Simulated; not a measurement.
# Geometry relaxation of CH4BrGe

System: CH4BrGe, multiplicity 2.
Method: UKS PBE-D4/def2-SVP.

Figures and captions count atoms from 1; the log counts them from 0 in places.

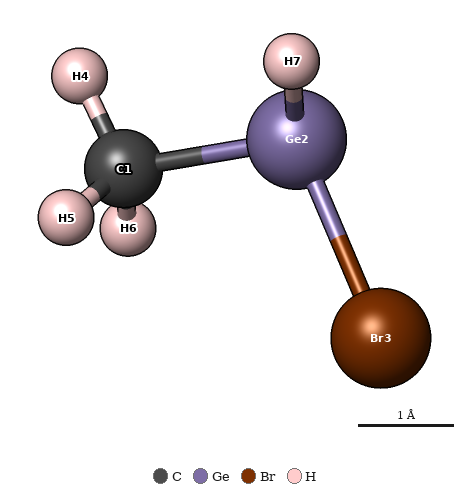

The input geometry (ball-and-stick view, seen at a tilt; atoms are numbered from 1 in the order of the input). Sticks mark near contacts. Bond lengths as drawn: Br–Ge 2.35 Å, C–Ge 1.98 Å, C–H 1.11 Å and Ge–H 1.57 Å.

**Key numbers**

```json
{"quantity": "outcome", "value": "converged"}
{"quantity": "total energy", "value": "−127630.0859 eV"}
{"quantity": "mean-field energy", "value": "−127629.9470 eV"}
{"quantity": "⟨S²⟩", "value": "0.751"}
{"quantity": "largest force (length of the vector) at the end", "value": "0.003 eV/Å"}
{"quantity": "hardware", "value": "1 thread of Arm Neoverse V2, 24 GiB of memory available, shared host"}
{"quantity": "wall time", "value": "15 s"}
{"quantity": "peak memory", "value": "0.16 GiB"}
```

**Input file**
```yaml
crystal:
  periodic: [false, false, false]
  atoms:
    - { symbol: C, position_ang: [-0.675506, 0.494044, -0.368149] }
    - { symbol: Ge, position_ang: [0.99487, -0.559741, -0.218036] }
    - { symbol: Br, position_ang: [0.56619, -2.359531, 1.229037] }
    - { symbol: H, position_ang: [-0.491197, 1.377927, -1.009692] }
    - { symbol: H, position_ang: [-0.979523, 0.826415, 0.645147] }
    - { symbol: H, position_ang: [-1.480033, -0.123146, -0.809696] }
    - { symbol: H, position_ang: [2.126399, 0.276032, 0.485689] }
magnetization:
  spin_polarized: true
  initial_magnetization: 1
basis:
  gaussian: { orbitals: def2-SVP }
hamiltonian:
  xc: pbe
  dispersion: d4
output:
  forces: true
relax:
  f_tol: 0.003
  max_steps: 120
```

Launched with:
```bash
dft run input.yaml --threads 1 --pin off --max-ram 2560MiB --backend cpu --events-out ev --progress --plain --runs-dir out
```

**Output**
```
The last accepted step is kept in [file] (removed where the run ends without a failure and the disk answers)
Engine: dft, aarch64-unknown-linux-gnu
Functional definition: PBE
  parameter kappa = 0.804
  parameter beta = 0.06672455060314922
  exchange = pbe_x(kappa = kappa, mu = beta*pi^2/3)
  correlation = pbe_c(beta = beta)
1086 factors; their error is unknown
mean field evaluation 1: about -127622.8144 eV, gradient 3.9e1 eV
mean field evaluation 2: about -127606.1366 eV, gradient 6.1e1 eV
mean field evaluation 4: about -127629.9372 eV, gradient 4.5e0 eV
mean field evaluation 8: about -127629.9469 eV, gradient 1.0e-1 eV
mean field evaluation 16: about -127629.9469 eV, gradient 2.2e-5 eV
mean field -127629.94691333 eV, -4690.3140383799 hartree, gradient 2.2e-5 eV, S^2 0.751237; 0 other end points of the search recorded, 0 dependent functions left out
the calculation of the forces begins
reference -127629.94694660 eV, -4690.3140396022 hartree; 39, 38 occupied and 59, 60 virtual orbitals, 1086 factors
relax step   1: F+E_penalty+E_count = -127630.08580879 eV  Δ(F+E_penalty+E_count) = +0.000e0 eV  max|allowed force component| = 1.070e-2 eV/Å  Δτ_max = 0.0000 Å  (28 SCF iters, accepted)
these checks for a lower state are left out or cut short: starts, cluster_reference, orbital_swaps, neighbouring_geometries, increment
1086 factors; their error is unknown
mean field -127629.94694982 eV, -4690.3140397205 hartree, gradient 9.5e-6 eV, S^2 0.751236; 0 other end points of the search recorded, 0 dependent functions left out
the calculation of the forces begins
reference -127629.94698307 eV, -4690.3140409427 hartree; 39, 38 occupied and 59, 60 virtual orbitals, 1086 factors
relax step   2: F+E_penalty+E_count = -127630.08586839 eV  Δ(F+E_penalty+E_count) = -5.960e-5 eV  max|allowed force component| = 5.602e-3 eV/Å  Δτ_max = 0.0051 Å  (24 SCF iters, accepted)
these checks for a lower state are left out or cut short: starts, cluster_reference, orbital_swaps, neighbouring_geometries, increment
1086 factors; their error is unknown
mean field -127629.94692273 eV, -4690.3140387250 hartree, gradient 1.7e-5 eV, S^2 0.751237; 0 other end points of the search recorded, 0 dependent functions left out
the calculation of the forces begins
reference -127629.94695598 eV, -4690.3140399470 hartree; 39, 38 occupied and 59, 60 virtual orbitals, 1086 factors
relax step   3: F+E_penalty+E_count = -127630.08587999 eV  Δ(F+E_penalty+E_count) = -1.160e-5 eV  max|allowed force component| = 2.510e-3 eV/Å  Δτ_max = 0.0016 Å  (23 SCF iters, accepted)
1086 factors; their error is unknown
mean field evaluation 32: about -127622.8141 eV, gradient 3.9e1 eV
```

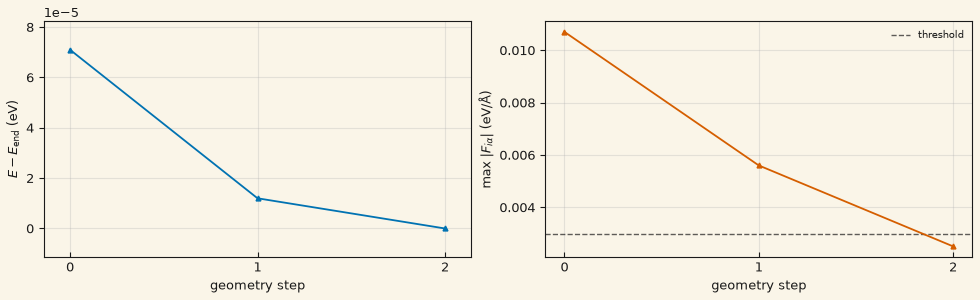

Progress of the relaxation, step by step (the first geometry is step 0 here and step 1 in the log). The largest move after the best rigid fit is that of Br3, 0.006 Å. By element the largest moves are Br 0.006 Å, H 0.004 Å, Ge 0.002 Å, C 0.001 Å. The energy falls by next to nothing (0.0 eV) in 2 geometry steps. Largest force component: 0.011 eV/Å at the start, 0.0025 eV/Å at the end. (Atoms are counted from 1 in the order of the input.)

```
mean field -127629.94692273 eV, -4690.3140387250 hartree, gradient 1.7e-5 eV, S^2 0.751237; 1 other end points of the search recorded, 0 dependent functions left out
the calculation of the forces begins
reference -127629.94695598 eV, -4690.3140399470 hartree; 39, 38 occupied and 59, 60 virtual orbitals, 1086 factors
Total energy: -127630.08591324 eV, -4690.3191465322 hartree
Atom 0 at    -0.674384     0.493611    -0.368719 Å, force     0.000740    -0.000030    -0.002510 eV/Å
Atom 1 at     0.996087    -0.558843    -0.217366 Å, force     0.000317     0.000817    -0.001536 eV/Å
Atom 2 at     0.560463    -2.359758     1.227360 Å, force    -0.000106     0.000243     0.000160 eV/Å
Atom 3 at    -0.493431     1.378315    -1.010559 Å, force    -0.000928    -0.000080     0.000276 eV/Å
Atom 4 at    -0.975700     0.824954     0.645582 Å, force     0.000292     0.000269     0.000444 eV/Å
Atom 5 at    -1.478764    -0.125771    -0.807383 Å, force    -0.000115    -0.000333     0.001600 eV/Å
Atom 6 at     2.126929     0.279491     0.485386 Å, force    -0.000201    -0.000885     0.001567 eV/Å
Dipole moment:    -0.111894     0.387545    -0.220276 e Å
```

**Trajectory as extended XYZ (Å, eV, eV/Å), 3 frames, from step=1 to step=3**
```
7
Properties=species:S:1:pos:R:3:forces:R:3 step=1 energy=-127630.08581
C    -0.6755    0.4940   -0.3681    0.0016  -0.0069  -0.0016
Ge    0.9949   -0.5597   -0.2180   -0.0056   0.0051   0.0041
Br    0.5662   -2.3595    1.2290   -0.0068  -0.0084   0.0023
H    -0.4912    1.3779   -1.0097   -0.0016   0.0107  -0.0040
H    -0.9795    0.8264    0.6451    0.0074  -0.0047  -0.0018
H    -1.4800   -0.1231   -0.8097    0.0012  -0.0031   0.0036
H     2.1264    0.2760    0.4857    0.0038   0.0075  -0.0025
7
Properties=species:S:1:pos:R:3:forces:R:3 step=2 energy=-127630.08587
C    -0.6746    0.4938   -0.3686    0.0009  -0.0037  -0.0013
Ge    0.9956   -0.5592   -0.2165   -0.0003   0.0003  -0.0056
Br    0.5614   -2.3610    1.2279   -0.0004   0.0038  -0.0005
H    -0.4928    1.3784   -1.0104    0.0003   0.0010   0.0005
H    -0.9765    0.8253    0.6455   -0.0002   0.0003  -0.0002
H    -1.4788   -0.1251   -0.8081   -0.0001  -0.0005   0.0030
H     2.1269    0.2798    0.4845    0.0000  -0.0014   0.0040
7
Properties=species:S:1:pos:R:3:forces:R:3 step=3 energy=-127630.08588
C    -0.6744    0.4936   -0.3687    0.0007   0.0000  -0.0025
Ge    0.9961   -0.5588   -0.2174    0.0003   0.0008  -0.0015
Br    0.5605   -2.3598    1.2274   -0.0001   0.0002   0.0002
H    -0.4934    1.3783   -1.0106   -0.0009  -0.0001   0.0003
H    -0.9757    0.8250    0.6456    0.0003   0.0003   0.0004
H    -1.4788   -0.1258   -0.8074   -0.0001  -0.0003   0.0016
H     2.1269    0.2795    0.4854   -0.0002  -0.0009   0.0016
```
